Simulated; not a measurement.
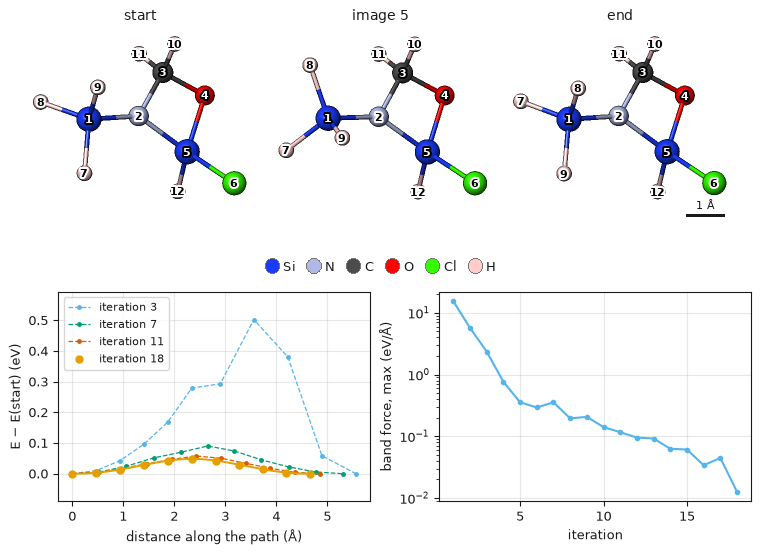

A nudged-elastic-band calculation for CH6ClNOSi2. Images are numbered from 0 (start) to 10 (end). The plot follows the band through its iterations. The picture is a ball-and-stick view, seen at a tilt.

Computed with RKS LDA/def2-SVP. Set-up: 9 movable images; climbing image; force threshold 0.03 eV/Å; iteration limit 60; starting path through a guess of the saddle point.

Q: Did the band converge, and can the barrier be trusted?

A: The result is final at these settings. The band converged in 18 iterations. The largest component of the band force went from 15 to 0.013 eV/Å. The climbing image converged on the top of the path. Its vibrational analysis gives one imaginary mode (112i cm⁻¹), as a transition state must have. The first iteration put the highest image at 7.402 eV. The barrier is about 0.048 eV in both directions, with image 5 at the top; the ends have the same energy.

Wall time of the runs: LDA/def2-SVP vibrational analysis, 36 s; LDA/def2-SVP path search (12 atoms), 1.9 min. They ran on 2 threads of AMD EPYC 9R45 (Zen 5). The times give a sense of scale, and aren't a controlled comparison. The hosts were shared, so the times are rough. The program was a development build.
